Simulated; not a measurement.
**Run report: GeSi₄, single-point calculation**

GeSi₄ (I4/m, 5 atoms in the cell), set up with DFT, PBE, plane waves, PAW.

The structure was made by a generator, so it may or may not be a known phase.

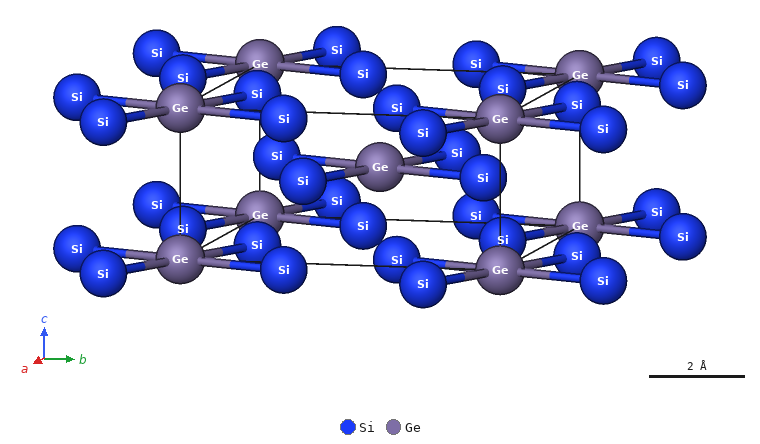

Figure 1. The input geometry (ball-and-stick view of the cell 2 times as large as that of the calculation, set on its symmetry axes, seen slightly off an axis).

Input file
```yaml
crystal:
  lattice:
    - [-3.5041873647, 3.5041873647, 1.6258592954]
    - [3.5041873647, -3.5041873647, 1.6258592954]
    - [3.5041873647, 3.5041873647, -1.6258592954]
  atoms:
    - { symbol: Si, position: [0.8488506438, 0.6393354465, 0.4881860903] }
    - { symbol: Si, position: [0.1511493562, 0.3606645535, 0.5118139097] }
    - { symbol: Si, position: [0.3606645535, 0.8488506438, 0.2095151972] }
    - { symbol: Si, position: [0.6393354465, 0.1511493562, 0.7904848028] }
    - { symbol: Ge, position: [0.0, 0.0, 0.0] }
basis:
  ecutwfc: 420
kpoints:
  mp_grid: { grid: [12, 12, 12] }
hamiltonian:
  xc: pbe
scf:
  Occupations: { method: gaussian, width: 0.1 }
  max_iter: 75
output:
  forces: true
  eigenvalues: true
  stress: true
```

Run as:
```bash
dft run input.yaml --threads 1 --pin off --max-ram 2560MiB --backend cpu --events-out ev --progress --plain --runs-dir out
```

Output
```
Error: YAML parse error: error: line 19 column 3: unknown field `Occupations`, expected one of max_iter, algorithm, n_extra_bands, self_checks, convergence, lower_state_search, omitted_lower_state_checks, lower_solution_reach, mixing, occupations, eigensolver, initial_density, exx
  --> <input>:19:3
   |
17 |   xc: pbe
18 | scf:
19 |   Occupations: { method: gaussian, width: 0.1 }
   |   ^ unknown field `Occupations`, expected one of max_iter, algorithm, n_extra_bands, self_checks, convergence, lower_state_search, omitted_lower_state_checks, lower_solution_reach, mixing, occupations, eigensolver, initial_density, exx
20 |   max_iter: 75
21 | output:
   |
```

Outcome

```csv
quantity,value
outcome,refused by the program
space group (tolerance 0.01 Å),I4/m (87)
hardware,"1 thread of Arm Neoverse V1, 24 GiB of memory available, shared host"
```

The input was spoiled on purpose: a misspelt key (`scf.occupations`). The program refused the input: “YAML parse error: error: line 19 column 3: unknown field `Occupations`, expected one of max_iter, algorithm, n_extra_bands, self_checks, convergence, lower_state_search, omitted_lower_state_checks, lower_solution_reach, mixing, occupations, eigensolver, initial_density, exx --> <input>:19:3 | 17 | xc: pbe 18 | scf: 19 …”

Time and hardware: the run behind this (5 atoms in its input) lasted 0.03 s of wall time on one thread of Arm Neoverse V1. The machine was shared, and the program was a development build.
